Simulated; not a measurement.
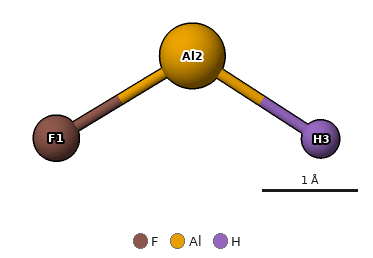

**Figure 1.** The structure as given in the input (ball-and-stick view, seen on its broad side; atoms are numbered from 1 in the order of the input). Sticks mark near contacts.

## Run report: AlHF, single-point calculation

System: AlHF, multiplicity 2.
Method: B3LYP/def2-TZVP, UKS.

The geometry was optimised with B3LYP/def2-SVP.

## Input file
```yaml
crystal:
  periodic: [false, false, false]
  atoms:
    - {symbol: F, position_ang: [-2.019788, -1.483345, 0.725011]}
    - {symbol: Al, position_ang: [-0.489474, -1.315147, 0.067313]}
    - {symbol: H, position_ang: [0.219762, -2.676307, -0.431824]}
basis:
  gaussian: {orbitals: def2-TZVP}
magnetization: {spin_polarized: true, initial_magnetization: 1}
hamiltonian: {xc: {name: B3LYP}}
```

Run as:
```bash
dft run run.yaml --threads 1 --pin off --max-ram 3480MiB --events-out events.jsonl --progress --plain --runs-dir runs
```

## Output
```
Functional definition: B3LYP
  name "B3LYP"
  parameter a0 = 0.2
  parameter ax = 0.72
  parameter ac = 0.81
  exchange = (1 - a0 - ax)*slater_x + ax*b88_x + a0*exact_x
  correlation = (1 - ac)*vwn_rpa_c + ac*lyp_c
459 factors; their error is unknown
mean field evaluation 1: about -9329.9055 eV, gradient 2.9e1 eV
mean field evaluation 2: about -9318.5402 eV, gradient 6.8e1 eV
mean field evaluation 4: about -9332.7066 eV, gradient 1.1e0 eV
mean field evaluation 8: about -9332.7319 eV, gradient 2.2e-2 eV
mean field -9332.73186520 eV, -342.9715700931 hartree, gradient 3.9e-5 eV, S^2 0.753250; 0 other end points of the search recorded, 0 dependent functions left out
reference -9332.73206011 eV, -342.9715772562 hartree; 12, 11 occupied and 62, 63 virtual orbitals, 459 factors
Total energy: -9332.73206011 eV, -342.9715772562 hartree
```

## Results in brief

- outcome: converged
- total energy: −342.971577 hartree
- basis functions: 74
- ⟨S²⟩: 0.753
- SCF solution under orbital rotations: stable
- hardware: 1 thread of Arm Neoverse V1, 24 GiB of memory available, shared host
- wall time: 1.3 s
- peak memory: 0.11 GiB
